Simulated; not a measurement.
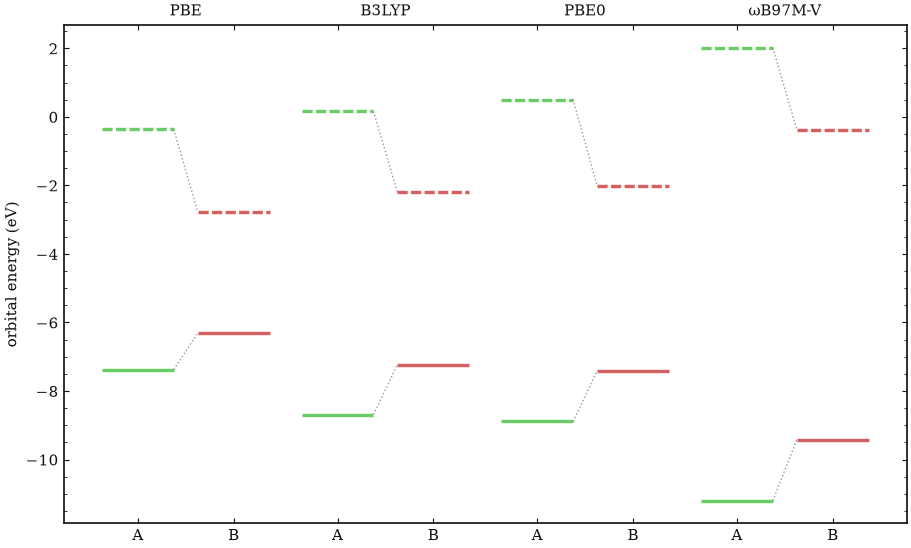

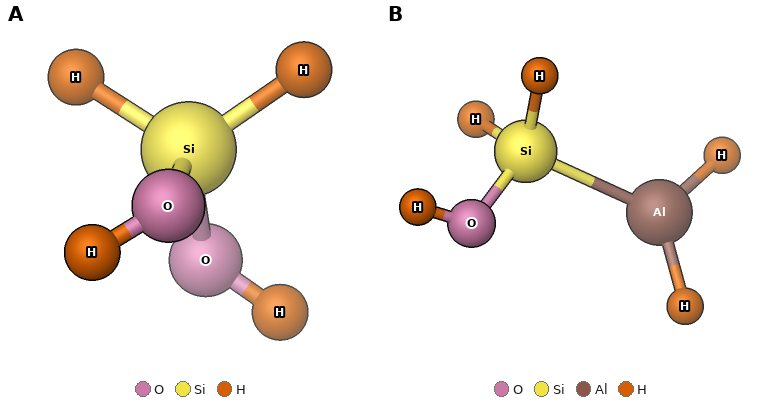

One change: A, SiH₄O₂ (SMILES O[SiH2]O), becomes B, AlSiH₅O (SMILES O[SiH2][AlH2]). OH on Si is replaced by AlH₂. HOMO (solid) and LUMO (dashed) computed in def2-TZVPP at PBE0-D4/def2-TZVP geometries, both minima by their frequencies, gas phase. Empty levels above zero depend strongly on the basis.

Question: What does the change do to HOMO and LUMO?

Answer: PBE: the HOMO rises by 1.06 eV, the LUMO falls by 2.41 eV, and the separation goes from 7.01 to 3.54 eV. B3LYP: the HOMO rises by 1.46 eV, the LUMO falls by 2.36 eV, and the separation goes from 8.85 to 5.03 eV. PBE0: the HOMO rises by 1.47 eV, the LUMO falls by 2.51 eV, and the separation goes from 9.39 to 5.40 eV. ωB97M-V: the HOMO rises by 1.78 eV, the LUMO falls by 2.38 eV, and the separation goes from 13.21 to 9.05 eV.

Question: Do the functionals agree on the effect?

Answer: They agree on the direction for both levels; the HOMO shift lies between 1.06 and 1.78 eV and the LUMO shift between −2.51 and −2.36 eV, while the separations themselves differ by up to 6.2 eV between functionals.
